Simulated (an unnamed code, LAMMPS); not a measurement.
# Aqueous H3O+ and triflate, 4.2 mol of acid per kg of water at 300 K (156 atoms): cheaper and dearer calculations compared, part 2 of 5

Aim: see how far forces, energy, pressure and gap of aqueous H3O+ and triflate, 4.2 mol of acid per kg of water at 300 K (156 atoms) move when the settings change, and what each change costs. A setting counts as converged where the r.m.s. difference of forces stays under 1 % of the r.m.s. force.

unnamed code; Kohn-Sham DFT, PBE+D4, PAW (set soft_2), plane waves.

The cell: 52 O, 3 S, 3 C, 9 F and 89 H. The network of contacts between molecules at the start is that of the classical potential that made the cell. The density was typed from a rule of thumb and may lie off the real one at this temperature. Only the Γ point is sampled in the main run, in a cell whose shortest periodic width is 12 Å.

So far. Step 4 (Support functions high): Forces differ from the reference by 11 meV/Å r.m.s., 1.6 % of their size, over a tolerance of 1 %; the energy by -6.1 meV/atom and the pressure by -0.075 GPa. It took 12 min and 21 cycles; the reference's time can't be set against it, since the two runs asked for unlike analyses.

**5. Norm-conserving potentials (1320 eV)**

The potentials are swapped, which tests an error that a higher cutoff doesn't remove. Both sets freeze the same number of core electrons. Besides, the cutoff goes from 420 to 1320 eV.

This step: Kohn-Sham DFT, PBE+D4, norm-conserving pseudopotentials, plane waves (unnamed code).

input.yaml reads:

```yaml
crystal:
  lattice:
    - [11.82524, 0.0, 0.0]
    - [0.0, 11.82524, 0.0]
    - [0.0, 0.0, 11.82524]
  atoms:
    [... the 156 atom lines of step 3 ...]
kpoints:
  mp_grid: { grid: [1, 1, 1] }
hamiltonian:
  xc: pbe
  dispersion: d4
  pseudopotentials: { kind: nc }
scf:
  occupations: { method: fixed }
output:
  forces: true
  stress: true
  populations: intrinsic
  dos:
    method: { smearing: { sigma: 0.1 } }
    de: 0.1
    projected: { site_lists: { C: [C], F: [F], H: [H], O: [O], S: [S] } }
  eigenvalues: true
```

Command:

```sh
dft run input.yaml --threads 8 --pin off --max-ram 15872MiB --backend cpu --events-out ev --progress --plain --runs-dir out
```

Log:

```text
[...]
Crystal: 156 atoms, lattice volume = 1653.598 Å³
Basis set: ecut = 1320 eV, 180179 PW (Γ), exchange–correlation on 288×288×288 points (8 copies of the dense FFT grid, shifted against one another)
Bands: 403, of which v1, the nominal top of the filled ones, is band 247 counted from 1 (246 counted from 0)
Symmetry: 1 space group operations
[...]
k-points: 1
[...]
SCF iter   1: F=—  HF=-33168.205554 eV  |F-HF|=—  |Δ(HF+E_count)|=         —  Δρ=1.25e-1  dr2=2.16e2  ethr=3.10e-3  ⟨swp⟩=6.0  Hψ=1843  notcnv=0  defer=152
[...]
SCF iter  11: F=—  HF=-33102.058492 eV  |F-HF|=—  |Δ(HF+E_count)|=   5.38e-7  Δρ=8.68e-6  dr2=1.11e-6  ethr=1.11e-9  ⟨swp⟩=2.0  Hψ=503  notcnv=0  defer=149
SCF iter  12: F=-33102.058491 eV  HF=-33102.058491 eV  |F-HF|=1.78e-8  |Δ(HF+E_count)|=   1.30e-7  Δρ=2.66e-6  dr2=9.76e-8  ethr=2.02e-11  ⟨swp⟩=22.0  Hψ=4537  notcnv=0
SCF 1 converged in 12 iterations: F = -33102.058491 eV  dr2 = 9.76e-8
SCF converged after 12 iterations
Free energy (F): -33102.058491 eV
[...]
Internal energy: -33102.058491 eV  (E = F + TS)
E sigma→0 (E₀):  -33102.058491 eV
Fermi energy:    -1.184748 eV
[...]
Σ components = -33102.058491   (vs F -33102.058491, Δ=0.00e0)
--- Forces (eV/Å), atoms counted from 1 ---
  atom   1  O     -1.81645489     0.56401107    -0.60673127
  atom   2  S      3.42224043     0.13040464    -0.53119762
  atom   3  O     -0.28471758    -0.38827728     2.18399284
  atom   4  O     -0.74383249    -0.55801377     0.02488868
[...]
atom 156  H     -0.48357007     0.82130251     0.61343037
  max |Σ_I F_I| component: 1.57e-4 eV/Å
--- Stress (GPa, compression-positive) ---
       -1.927860      -0.167386       0.399779
       -0.167386      -1.167286      -0.749183
        0.399779      -0.749183      -1.291582
  P = ⅓ Tr σ = -1.4622 GPa (-14.622 kbar)
--- Band table (eV) ---
[...]
--- intrinsic populations: 156 sites ---
  site symbol       q [e]
     0      O      6.8566
     1      S      3.7352
     2      O      6.9210
[...]
155      H      0.6119
  spilling = -0.000000 (of n_electrons = 494.000000)
```

The job ended after 2.2 min (8 threads of Arm Neoverse N1, shared host; peak memory 8.8 GiB; 17 min of CPU time).

Forces differ from the reference by 26 meV/Å r.m.s., 3.6 % of their size; the pressure by -0.12 GPa and the gap by -0.029 eV. It took 2.2 min and 12 cycles; the reference's time can't be set against it, since the two runs asked for unlike analyses.

**6. Accuracy high**

The program's preset is set to high. The cutoff stays at 420 eV, so this doesn't test the plane-wave basis.

This step: Kohn-Sham DFT, PBE+D4, PAW (set soft_2), plane waves (unnamed code).

input.yaml, the sections that differ from step 5:

```yaml
hamiltonian:
  xc: pbe
  dispersion: d4
output:
  forces: true
  stress: true
  populations: true
  dos:
    method: { smearing: { sigma: 0.15 } }
    de: 0.1
    projected: { site_lists: { C: [C], F: [F], H: [H], O: [O], S: [S] } }
  eigenvalues: true
accuracy: high
# crystal, kpoints, scf: as in step 5
```

Log:

```text
[...]
Crystal: 156 atoms, lattice volume = 1653.598 Å³
Basis set: ecut = 420 eV, 32423 PW (Γ), exchange–correlation on 180×180×180 points (8 copies of the dense FFT grid, shifted against one another)
Bands: 403, of which v1, the nominal top of the filled ones, is band 247 counted from 1 (246 counted from 0)
Symmetry: 1 space group operations
[...]
k-points: 1
[...]
SCF iter   1: F=—  HF=-41661.477660 eV  |F-HF|=—  |Δ(HF+E_count)|=         —  Δρ=4.44e-3  dr2=6.14e-1  ethr=1.77e-3  ⟨swp⟩=5.0  Hψ=1515  notcnv=0  defer=154
[...]
SCF iter  12: F=—  HF=-41661.180066 eV  |F-HF|=—  |Δ(HF+E_count)|=  7.71e-10  Δρ=3.52e-7  dr2=1.74e-9  ethr=1.00e-12  ⟨swp⟩=5.0  Hψ=1116  notcnv=0
SCF iter  13: F=-41661.180066 eV  HF=-41661.180066 eV  |F-HF|=7.28e-12  |Δ(HF+E_count)|=  2.33e-10  Δρ=1.07e-7  dr2=1.54e-10  ethr=1.00e-12  ⟨swp⟩=4.0  Hψ=1020  notcnv=0
SCF 1 converged in 13 iterations: F = -41661.180066 eV  dr2 = 1.54e-10
[...]
SCF converged after 13 iterations
Free energy (F): -41661.180066 eV
[...]
Internal energy: -41661.180066 eV  (E = F + TS)
E sigma→0 (E₀):  -41661.180066 eV
Fermi energy:    -1.198524 eV
[...]
Σ components = -41661.180066   (vs F -41661.180066, Δ=0.00e0)
--- Forces (eV/Å), atoms counted from 1 ---
  atom   1  O     -1.81653825     0.53776589    -0.59670431
  atom   2  S      3.43122635     0.14624500    -0.51205611
  atom   3  O     -0.29302262    -0.39540304     2.15240285
  atom   4  O     -0.75318346    -0.54950467     0.02844526
[...]
atom 156  H     -0.49103520     0.79151045     0.58404161
  max |Σ_I F_I| component: 4.34e-6 eV/Å
--- Stress (GPa, compression-positive) ---
       -1.805656      -0.171209       0.405579
       -0.171209      -1.046539      -0.737547
        0.405579      -0.737547      -1.184660
  P = ⅓ Tr σ = -1.3456 GPa (-13.456 kbar)
--- Band table (eV) ---
[...]
--- Löwdin populations: 156 sites ---
  site symbol       q [e]
     0      O      6.7120
     1      S      3.6856
     2      O      6.7648
[...]
155      H      0.6012
  spilling = 0.012397 (of n_electrons = 494.000000)
```

Elapsed: 30 s, on 8 threads; peak memory 2.3 GiB.

Forces differ from the reference by 0.021 meV/Å r.m.s., 0.0029 % of their size, well within a tolerance of 1 %.

**7. Functional LDA (no dispersion)**

LDA has no gradient correction and tends to overbind. Besides, the dispersion term is dropped.

This step: Kohn-Sham DFT, LDA, PAW (set soft_2), plane waves (unnamed code).

Edit input.yaml of step 6 so:

```diff
@@ -10,4 +10,3 @@
 hamiltonian:
-  xc: pbe
-  dispersion: d4
+  xc: lda
 scf:
@@ -23,2 +22 @@
   eigenvalues: true
-accuracy: high
```

Log:

```text
[...]
Crystal: 156 atoms, lattice volume = 1653.598 Å³
Basis set: ecut = 420 eV, 32423 PW (Γ)
Bands: 403, of which v1, the nominal top of the filled ones, is band 247 counted from 1 (246 counted from 0)
Symmetry: 1 space group operations
[...]
k-points: 1
[...]
SCF iter   1: F=—  HF=-40745.679183 eV  |F-HF|=—  |Δ(HF+E_count)|=         —  Δρ=9.08e-3  dr2=1.32e0  ethr=1.77e-3  ⟨swp⟩=5.0  Hψ=1515  notcnv=0  defer=153
[...]
SCF iter  10: F=—  HF=-40745.153883 eV  |F-HF|=—  |Δ(HF+E_count)|=   6.11e-7  Δρ=3.50e-6  dr2=1.84e-7  ethr=2.02e-11  ⟨swp⟩=17.0  Hψ=3027  notcnv=0
SCF iter  11: F=-40745.153883 eV  HF=-40745.153883 eV  |F-HF|=2.07e-8  |Δ(HF+E_count)|=   5.63e-8  Δρ=9.71e-7  dr2=1.54e-8  ethr=2.02e-11  ⟨swp⟩=4.0  Hψ=1046  notcnv=0
SCF 1 converged in 11 iterations: F = -40745.153883 eV  dr2 = 1.54e-8
[...]
SCF converged after 11 iterations
Free energy (F): -40745.153883 eV
[...]
Internal energy: -40745.153883 eV  (E = F + TS)
E sigma→0 (E₀):  -40745.153883 eV
Fermi energy:    -1.424329 eV
[...]
Σ components = -40745.153883   (vs F -40745.153883, Δ=0.00e0)
--- Forces (eV/Å), atoms counted from 1 ---
  atom   1  O     -1.73004082     0.01890416    -0.30640788
  atom   2  S      3.67358457     0.19435579    -0.51739915
  atom   3  O     -0.46202435    -0.37425645     1.44346243
  atom   4  O     -1.14148764    -0.17331845     0.30976502
[...]
atom 156  H     -0.36191714     0.56367846     0.42361564
  max |Σ_I F_I| component: 3.54e-4 eV/Å
--- Stress (GPa, compression-positive) ---
       -3.662093      -0.096695       0.342664
       -0.096695      -2.872406      -0.560553
        0.342664      -0.560553      -3.110920
  P = ⅓ Tr σ = -3.2151 GPa (-32.151 kbar)
--- Band table (eV) ---
[...]
--- Löwdin populations: 156 sites ---
  site symbol       q [e]
     0      O      6.6996
     1      S      3.7023
     2      O      6.7526
[...]
155      H      0.5995
  spilling = 0.012192 (of n_electrons = 494.000000)
```

Elapsed: 24 s, on 8 threads; peak memory 2 GiB; 3.1 min of CPU time.

Keys that differ from the reference: hamiltonian.dispersion removed and hamiltonian.xc = "lda".

Forces differ from the reference by 234 meV/Å r.m.s., 32 % of their size; the pressure by -1.9 GPa and the gap by -0.28 eV.

**8. Functional HSE06+D4**

HSE06 mixes in a quarter of exact exchange at short range, which counters self-interaction, at a higher cost. Besides, the parameters of the dispersion term change with the functional.

This step: Kohn-Sham DFT, HSE06+D4, PAW (set soft_2), plane waves (unnamed code).

input.yaml, the sections that differ from step 7:

```yaml
hamiltonian:
  xc: hse06
  dispersion: d4
output:
  forces: true
  stress: true
  populations: intrinsic
  dos:
    method: { smearing: { sigma: 0.1 } }
    de: 0.1
    projected: { site_lists: { C: [C], F: [F], H: [H], O: [O], S: [S] } }
  eigenvalues: true
# crystal, kpoints, scf: as in step 7
```

Log:

```text
Warning: output.stress: scf.convergence.dr2_threshold = 1e-7 eV (the SCF's general default) is looser than the 1.6e-9 eV advised for a printed stress (1e-10 eV for each atom of the cell: 156, of which 16 are counted). What an SCF threshold leaves in a stress goes as its square root, and in the free energy as the threshold itself, and one threshold admits the most on a small cell: [...]
Warning: output.stress: scf.exx.energy_threshold = 1e-6 eV is looser than the 1.6e-7 eV advised for a stress under a hybrid functional (1e-8 eV for each atom of the cell: 156, of which 16 are counted). Every SCF of the exchange loop can meet its threshold on dr2 while the loop round them stops early: [...]
[...]
davidson cushion auto → on  (no smearing: the cushion is to keep the highest requested band from converging to the state above it; pin scf.eigensolver.cushion to override)
Crystal: 156 atoms, lattice volume = 1653.598 Å³
Basis set: ecut = 420 eV, 32423 PW (Γ), exchange–correlation on 160×160×160 points (8 copies of the dense FFT grid, shifted against one another)
Bands: 403, of which v1, the nominal top of the filled ones, is band 247 counted from 1 (246 counted from 0)
Symmetry: 1 space group operations
[...]
k-points: 1
[...]
SCF iter   1: F=—  HF=-41660.783916 eV  |F-HF|=—  |Δ(HF+E_count)|=         —  Δρ=4.43e-3  dr2=6.14e-1  ethr=1.77e-3  ⟨swp⟩=10.0  Hψ=2319  notcnv=0
[...]
iter 5 solved again at ethr=9.88e-8 eV; its pass at ethr=1.06e-6 eV (dr2=4.88e-4 eV) is discarded
SCF iter   5: F=-41660.502076 eV  HF=-41660.502319 eV  |F-HF|=2.43e-4  |Δ(HF+E_count)|=   1.18e-3  Δρ=2.29e-4  dr2=4.92e-4  ethr=9.88e-8  ⟨swp⟩=2.0  Hψ=1981  notcnv=0
SCF 1 stopped early in 5 iterations: F = -41660.502076 eV  dr2 = 4.92e-4
[...]
Exchange kernel: α = 0.2500, screened, ω = 0.2079 Å⁻¹, Wigner–Seitz truncation, v(0) = 974.5329 eV·Å³, q-mesh 1×1×1, nearest image of the exchange supercell L = 11.83 Å, pair-density grid 60×60×60, without the augmentation charges, whose exchange is taken in its separable form (sized by the pseudopotential files, [...]
Frozen-core exchange: fock
SCF iter   1: F=—  HF=-41650.818771 eV  |F-HF|=—  |Δ(HF+E_count)|=         —  Δρ=6.90e-3  dr2=6.87e-1  ethr=9.96e-7  ⟨swp⟩=10.0  Hψ=2418  notcnv=0
[...]
SCF iter   6: F=—  HF=-41650.757667 eV  |F-HF|=—  |Δ(HF+E_count)|=   5.77e-3  Δρ=3.48e-4  dr2=1.95e-3  ethr=2.43e-8  ⟨swp⟩=6.0  Hψ=1608  notcnv=0
SCF iter   7: F=-41650.757083 eV  HF=-41650.757102 eV  |F-HF|=1.90e-5  |Δ(HF+E_count)|=   5.65e-4  Δρ=5.22e-5  dr2=3.30e-5  ethr=2.43e-8  ⟨swp⟩=4.0  Hψ=1551  notcnv=0
SCF 2 stopped early in 7 iterations: F = -41650.757083 eV  dr2 = 3.30e-5
  Residual-converged pass: ⟨swp⟩=3.0  Hψ=934  notcnv=0  max |occ|·‖R‖ = 4.9e-6 eV (tolerance 6.7e-6 eV)  dr2=3.30e-5  dr2_onsite=1.71e-6  max |Δocc| = 0.0e0
[...]
hybrid outer 1: dexx = +1.760e-1 eV, tail = 2.24e-4 eV
[...]
Frozen-core exchange: fock
SCF iter   1: F=—  HF=-41650.756054 eV  |F-HF|=—  |Δ(HF+E_count)|=         —  Δρ=4.92e-5  dr2=2.92e-5  ethr=2.27e-7  ⟨swp⟩=7.0  Hψ=1033  notcnv=0
[...]
SCF iter   5: F=-41650.756050 eV  HF=-41650.756050 eV  |F-HF|=2.20e-9  |Δ(HF+E_count)|=   5.09e-8  Δρ=6.33e-7  dr2=6.51e-9  ethr=3.58e-11  ⟨swp⟩=4.0  Hψ=1003  notcnv=0
SCF 3 converged in 5 iterations: F = -41650.756050 eV  dr2 = 6.51e-9
[...]
hybrid outer 2: dexx = +3.189e-6 eV, tail = 4.05e-8 eV, Δε = 2.41e-3 eV (about 3.56e-5 eV left of the loop's levels), ΔF = 1.44e-2 eV/Å (tail 1.03e-3)
[...]
Frozen-core exchange: fock
SCF iter   1: F=—  HF=-41650.756051 eV  |F-HF|=—  |Δ(HF+E_count)|=         —  Δρ=1.22e-6  dr2=7.67e-9  ethr=4.10e-11  ⟨swp⟩=11.0  Hψ=1187  notcnv=0
SCF iter   2: F=-41650.756051 eV  HF=-41650.756051 eV  |F-HF|=1.82e-10  |Δ(HF+E_count)|=   2.10e-9  Δρ=3.31e-7  dr2=6.46e-10  ethr=6.43e-12 (applied; sched 1.51e-12)  ⟨swp⟩=3.0  Hψ=889  notcnv=0
SCF 4 converged in 2 iterations: F = -41650.756051 eV  dr2 = 6.46e-10
[...]
the search or the solves at the SCF's close seem to have found levels that the self-consistency loop had missed (the run counts 1). By its estimate they hold under 1e-12 electrons; where the run keeps them, the occupations were computed again with them
hybrid SCF converged: 3 outer / 14 inner (+5 warm-up), last move |dexx| = 1.05e-9 eV, tail = 1.40e-9 eV
[...]
Free energy (F): -41650.756051 eV
Frozen-core exchange: fock
[...]
Internal energy: -41650.756051 eV  (E = F + TS)
E sigma→0 (E₀):  -41650.756051 eV
Fermi energy:    -2.625178 eV
[...]
Σ components = -41650.756051   (vs F -41650.756051, Δ=0.00e0)
--- Forces (eV/Å), atoms counted from 1 ---
  atom   1  O     -1.89984496    -0.60789030    -0.04602239
  atom   2  S      4.36956365     0.51588202    -0.43871360
  atom   3  O     -0.73055879    -0.57857144     0.96440910
  atom   4  O     -1.58923486     0.18228874     0.62677575
[...]
atom 156  H     -0.56895175     1.22788606     0.96366694
  max |Σ_I F_I| component: 8.44e-5 eV/Å
--- Stress (GPa, compression-positive) ---
       -4.671850      -0.006476       0.404576
       -0.006476      -3.747519      -0.734834
        0.404576      -0.734835      -4.154885
  P = ⅓ Tr σ = -4.1914 GPa (-41.914 kbar)
--- Band table (eV) ---
[...]
--- intrinsic populations: 156 sites ---
  site symbol       q [e]
     0      O      6.8876
     1      S      3.6801
     2      O      6.9507
[...]
155      H      0.5994
  spilling = -0.000000 (of n_electrons = 494.000000)
```

The job ended after 7 min (8 threads; peak memory 5.2 GiB).

The program notes that the exchange threshold is loose for the stress and the SCF threshold is loose for the stress.

Forces differ from the reference by 408 meV/Å r.m.s., 57 % of their size; the pressure by -2.8 GPa and the gap by +1.9 eV. It took 7 min and 19 cycles; the reference's time can't be set against it, since the two runs asked for unlike analyses.

Numbers from this run:

```
free energy                                      : -41650.7561 eV
free energy per atom                             : -266.9920 eV/atom
SCF cycles                                       : 19
pressure                                         : -4.191 GPa
r.m.s. force component                           : 0.9774 eV/Å
longest force                                    : 4.526 eV/Å
Fermi energy                                     : -2.625 eV
gap (highest filled to lowest empty level) : 5.892 eV
```

Length of the force by element and coordination:

```
element  coordination  atoms  mean length of the force (eV/Å)  spread  least  most
      C           all      3                             3.98   0.394   3.60  4.53
      F           all      9                             2.01   0.520   1.28  3.07
      H           all     89                             1.54   0.405  0.315  2.45
      O           all     52                             1.28   0.501  0.583  2.80
      O             1      9                             1.76   0.583  0.759  2.80
      O             2     40                             1.11   0.339  0.583  1.78
      O             3      3                             2.04   0.373   1.69  2.56
      S           all      3                             3.26    1.10   1.79  4.42
```

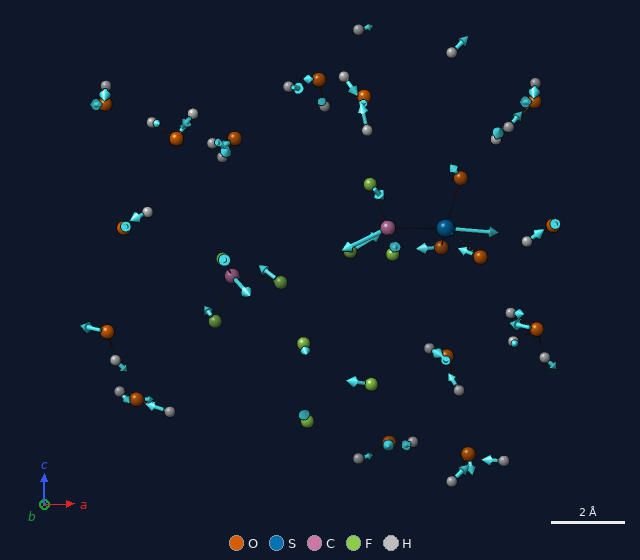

Forces as arrows; the longest in the cell is 4.53 eV/Å. Drawn is a slice 4 Å thick, seen along the normal of the ac plane. Bonds to atoms that aren't drawn are left out.

Intrinsic-atomic-orbital charges by element and coordination:

```
element  coordination  atoms  mean charge (e)  spread   least    most
      C           all      3            0.639  0.0159   0.619   0.658
      F           all      9           -0.269  0.0167  -0.294  -0.245
      H           all     89            0.395  0.0182   0.366   0.450
      O           all     52           -0.798  0.0722  -0.951  -0.573
      O             1      9           -0.898  0.0214  -0.951  -0.876
      O             2     40           -0.792  0.0254  -0.841  -0.736
      O             3      3           -0.575  0.0017  -0.577  -0.573
      S           all      3             2.30  0.0177    2.28    2.32
```

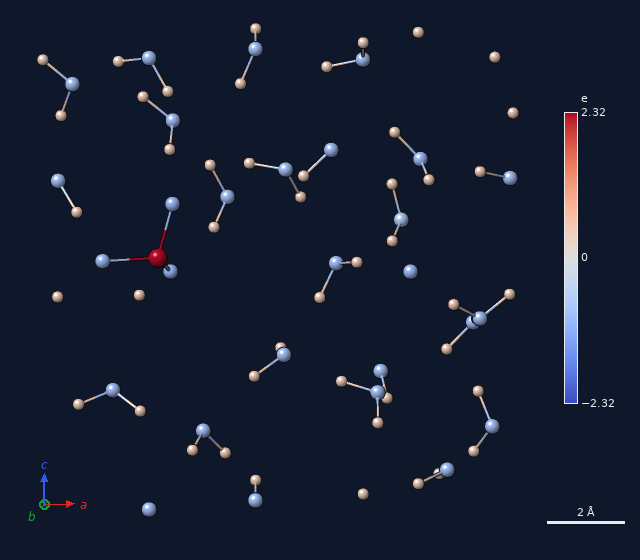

Atoms coloured by intrinsic-atomic-orbital charge. Drawn is a slice 4 Å thick, seen along the normal of the ac plane. Bonds to atoms that aren't drawn are left out.

Density of states as counts of states in windows of 1 eV (from the Fermi level), total and the larger projections:

```
from (eV)  to (eV)  total   O p   F p   H s
      -18      -15    0.0   0.0   0.0   0.0
      -15      -14    5.9   0.2   1.4   0.0
      -14      -13    0.1   0.0   0.0   0.0
      -13      -12    0.0   0.0   0.0   0.0
      -12      -11    6.0   0.7   2.3   0.1
      -11      -10    3.3   0.5   1.7   0.1
      -10       -9   23.4   8.4   7.5   2.5
       -9       -8   11.3   7.3   0.3   2.4
       -8       -7   40.4  27.2   0.8  10.2
       -7       -6   55.9  28.8  14.1   9.5
       -6       -5   23.6   9.5  11.6   1.4
       -5       -4   31.3  20.6   6.3   2.0
       -4       -3   38.2  31.7   0.9   2.0
       -3       -2   44.4  38.8   0.7   1.3
       -2       -1   57.7  56.3   0.0   0.3
       -1        0   29.6  29.1   0.0   0.1
        0        1    0.9   0.9   0.0   0.0
        1        5    0.0   0.0   0.0   0.0
```

With fixed occupations the program's Fermi level is the highest filled level; weight inside the gap is the broadening of levels at its edges.

Between -26 and -18 eV lie 104 more states.

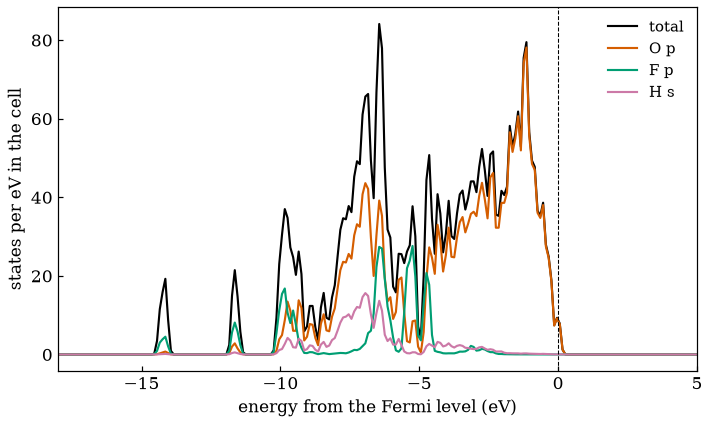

Total and projected density of states, with the broadening of the input.

The levels nearest the highest filled one (over half full), pooled over k-points and spins:

```
level less the highest filled one (eV)  occupation
                                -0.563           2
                                -0.477           2
                                -0.393           2
                                -0.314           2
                                -0.239           2
                                     0           2
                                  5.89           0
                                  6.47           0
                                  6.62           0
                                  6.65           0
                                  6.78           0
                                  6.83           0
```

(Part 2 of 5 ends here.)

[Logs are printed without paths, hosts, clocks, repeated set-up lines and the standing remarks that a program may print on its own settings, such as how far it seeks lower states.]

[Hosts, paths, dates, database ids (printed as entryN), source tags and the programs' standing remarks are cut or masked in the printed files.]
